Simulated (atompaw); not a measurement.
O: pseudopotential generation

Oxygen (O, Z = 8), core [He], reference valence 2s2 2p4, valence charge 6. Computed at this level: PAW (atompaw) potential, PBE, scalar-relativistic, made with atompaw 4.2.0.5.

### Input
```
O 8
GGA-PBE scalarrelativistic loggrid 1500 logderivrange -4 5 226
2 2 0 0 0 0
2 1 4
0 0 0
c
v
v
2
1.55 1.50 1.25 1.40
y
1.25
n
y
1.8
n
y
0.3
y
7.17
n
custom rrkj gramschmidtortho sinc
bessel
0.95
1.55
1.45
1.55
1.55
1.55
```

The lines that ask for output files, and the closing END, are left off the end of the input.

Hardware: 1 CPU thread, shared host.

Command:
```bash
atompaw < O.input > O.log
```

### Output
```
 Completed calculations for O (AE)

 Exchange-correlation type: GGA, Perdew-Burke-Ernzerhof

 Radial integration grid is logarithmic
 r0 =   9.4606701E-04 h =   7.5685361E-03   n =      1500 rmax =   8.0000000E+01

 Scalar relativistic calculation

 AEatom converged in  28 iterations
   nz     =   8.00
   delta  =       2.962202216006E-17

 All Electron Orbital energies:
  n  l      occupancy      energy
  1  0      2.0000000E+00 -3.7829545E+01
  2  0      2.0000000E+00 -1.7611442E+00
  2  1      4.0000000E+00 -6.6373865E-01

 Total energy
   Total                    :     -150.00366852631441

 ---
 Completed calculations for O (SC)

 Exchange-correlation type: GGA, Perdew-Burke-Ernzerhof

 Radial integration grid is logarithmic
 r0 =   9.4606701E-04 h =   7.5685361E-03   n =      1500 rmax =   8.0000000E+01

 Scalar relativistic calculation

 SCatom converged in   1 iterations
   nz     =   8.00
   delta  =       8.520253247151E-18

 Valence Electron Orbital energies:
  n  l      occupancy      energy
   2  0      2.0000000E+00 -1.7611442E+00
   2  1      4.0000000E+00 -6.6373865E-01

 Total energy
   Total                    :     -150.00366852752822
   Valence                  :      -41.15661530367223

 PAW parameters:
       lmax =            2
         rc =    1.5499473334357516
        irc =          979
   rc_shape =    1.5036989599073352
    rc_vloc =    1.2537735582579268
    rc_core =    1.4046200936833133
   Vloc: truncated form - Vps(r)=A.sin(qr)/r for r<rc
   Projector type: RRKJ pseudization + Gram-Schmidt ortho.
   Sinc^2 compensation charge shape zeroed at   1.5037E+00

 Number of basis functions     6
 No.   n  nodes  l      Energy         Cp coeff         Occ
  1    2    1    0   -0.1761144E+01  0.1000000E+01  0.2000000E+01
  2  999    2    0    0.1250000E+01 -0.3596737E+01  0.0000000E+00
  3    2    0    1   -0.6637386E+00  0.1000000E+01  0.4000000E+01
  4  999    1    1    0.1800000E+01  0.3097760E+00  0.0000000E+00
  5  999    0    2    0.3000000E+00  0.1000000E+01  0.0000000E+00
  6  999    1    2    0.7170000E+01 -0.2589476E+00  0.0000000E+00

 Eigenvalues of overlap operator (in the basis of projectors):
    1        5.39003155E-02
    2        2.98011442E-01
    3        6.24116779E-01
    4        2.81447366E+00
    5        4.30230708E+00
    6        4.02807815E+01

 Orbital leakage outside PAW augmentation regions
   orb  is_core?  %out_of_sphere
   1 0    T           0.00
   2 0    F          18.76
   2 1    F          27.37

 Summary of PAW energies
   Total valence energy     :    -41.15663525634130
   Smooth energy            :     15.08923014662088
   One center               :    -56.24586540296218
   Smooth kinetic           :     14.18762487473158
   Vloc energy              :      2.10770320832226
   Smooth exch-corr         :     -5.46059088598411
   One-center xc            :    -11.08955790443928
```

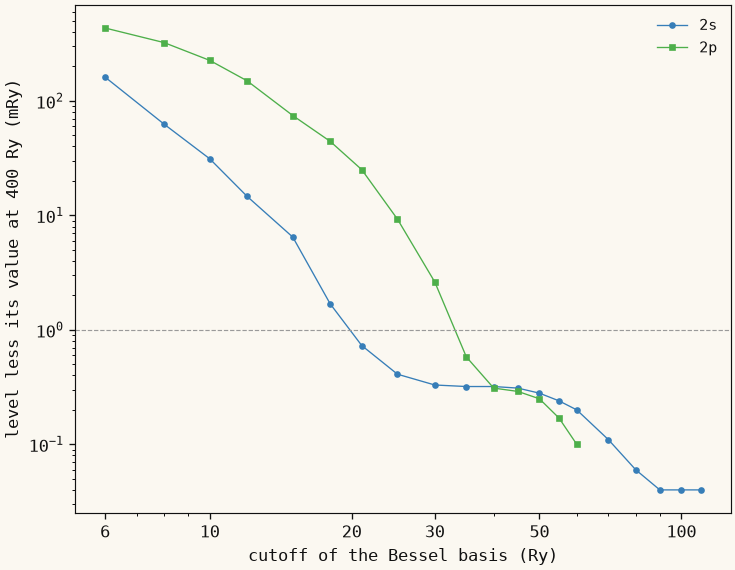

The pseudo-atom Hamiltonian at the reference potential is diagonalised in spherical Bessel functions (20 bohr box) up to the cutoff. Curves: distance of each valence level from its value at 400 Ry.

- Cutoffs for 10 and 1 mRy in the occupation-weighted sum of levels: 35 Ry and 60 Ry, on the ladder of cutoffs that was run.
- Hardest occupied shell: 2p: its level needs 35 Ry to come within 1 mRy, against 21 Ry for 2s.
- Cutoffs from which each level stays within 1 mRy: 2s: 21 Ry; 2p: 35 Ry.

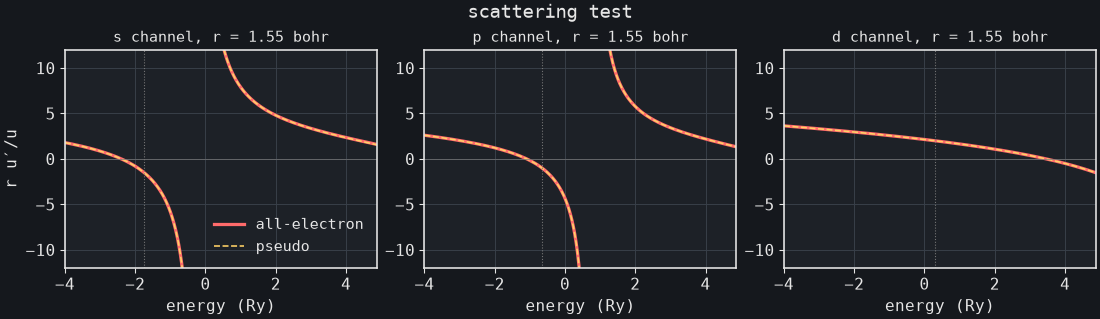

Logarithmic derivatives r u′/u at the test radius against energy, all-electron atom (solid) and pseudo-atom (dashed). Here u = r R(r). The dotted line marks the reference energy of the channel.

- Ghost states: the plot shows none: pseudo and all-electron curves have the same branches in all channels drawn. The separate test gives: no ghost state below the valence levels in the s, p, d, f channels.
- Poles, where the radial function vanishes at the test radius: s: all-electron at -0.2 Ry, pseudo at -0.2 Ry; p: all-electron at 0.8 Ry, pseudo at 0.8 Ry; d: all-electron at no energy in the range, pseudo at no energy in the range.
- Zeros of the logarithmic derivative: s: all-electron -2.4 Ry, pseudo -2.4 Ry; p: all-electron -1.1 Ry, pseudo -1.1 Ry; d: all-electron 3.5 Ry, pseudo 3.5 Ry.

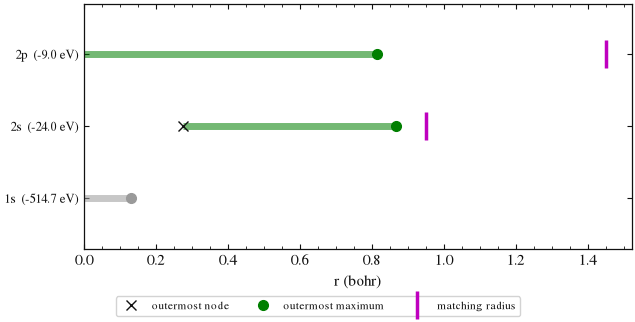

Outer shells of the all-electron reference atom: each bar runs from the outermost node (or the nucleus) to the outermost maximum of u(r); the tick is the radius chosen for the pseudo-wave. Shells without a tick have no pseudo-wave of their own. Levels, nodes and maxima are from ld1.x, scalar-relativistic.

- Radii against the shells: 2s: 0.95 bohr, outside the maximum; 2p: 1.45 bohr, outside the maximum.

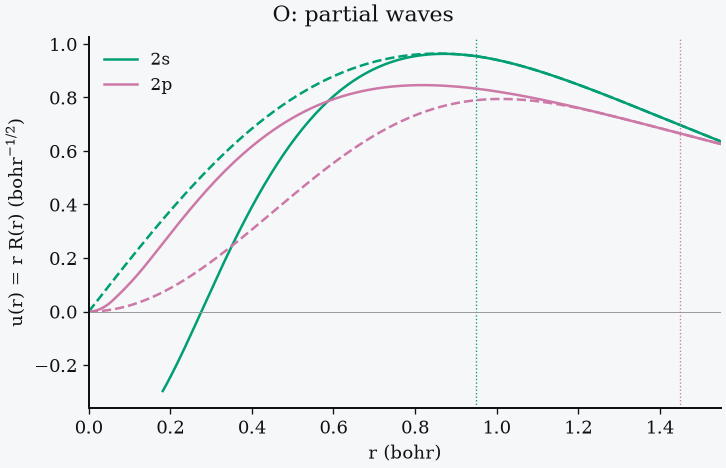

All-electron valence functions (solid) with their pseudo partners (dashed). Dotted lines mark the matching radii. The innermost oscillations of some all-electron curves aren't drawn. Pseudo-waves: 2s has no node; 2p has no node.

### Summary

- outcome: generated
- cutoffs needed: 35 Ry and 60 Ry (the cutoffs, on a coarse ladder, from which the occupation-weighted sum of valence levels, in a spherical-Bessel basis at the reference potential, stays within 10 and 1 mRy of its value at 400 Ry); ghost states and empty shells don't enter this sum
- ghost test: no ghost state below the valence levels in the s, p, d, f channels (spherical-Bessel basis up to 400 Ry, 20 bohr box)
- lowest eigenvalue of the overlap operator S in a Bessel basis (separate test): 0.2 (s channel)
- overlap eigenvalues printed by atompaw (projector basis): 0.0539, 0.298, 0.624, 2.81, 4.3, 40.3
- share of each valence orbital outside the PAW sphere: 2s 19 %, 2p 27 %
- range over which the phases arctan(r u′/u) at the test radius agree within 0.05 rad (a looser test near the poles than one of phase shifts): s: over the whole range computed; p: over the whole range computed; d: over the whole range computed
- valence energy, all-electron and PAW: −41.1566 and −41.1566 Ry
- wall time: 0.9 s
